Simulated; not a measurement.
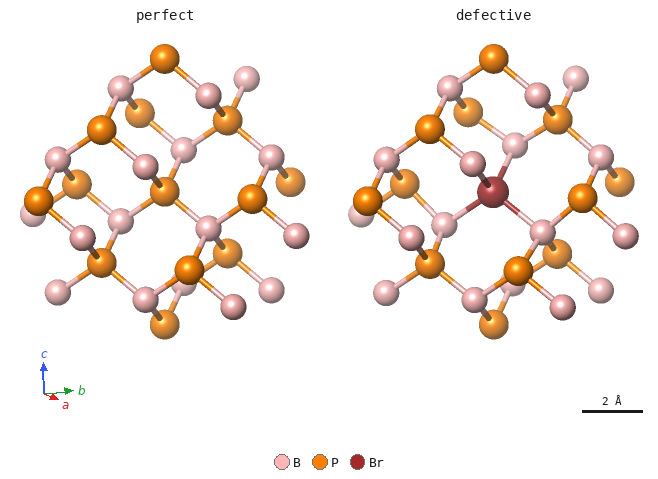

Left: perfect BP. Right: the same region with one point defect, after relaxing the atoms in a supercell of 64 sites. The picture is a ball-and-stick view of the atoms within 5.4 Å of one point, in a slice 4.2 Å thick across the line of sight, seen slightly off an axis.

Computed with DFT, PBEsol, PAW, plane waves. Settings: plane-wave cutoff 420 eV; k-point mesh 1 × 1 × 1; mesh shifted by (0.25, 0.25, 0.25); no spin polarisation. Fermi-Dirac smearing of 0.01 eV. A uniform background neutralises the charged cell. The axes drawn are those of the host's conventional cell.

Question: What kind of defect was made?

Answer: A phosphorus atom is replaced by bromine.

The charge state of the cell is +2.

Question: What does the relaxation do around it?

Answer: In the host the P atom has 4 B at 1.96 Å; the Br atom ends with 4 B at 2.17 to 2.19 Å. Of the host's atoms, a boron atom moves furthest from its site, by 0.25 Å.

Limits of the set-up: the cell is charged, on a uniform background, and energies carry no finite-size correction.

The PBEsol relaxation behind this (64 atoms in its input) took 20 s on 7 threads of Arm Neoverse V2. The command was `dft run in.yaml --threads 7 --pin off --max-ram 13300MiB --runs-dir r --events-out ev --progress --plain`. The machine was shared with other jobs. The program was a development build.
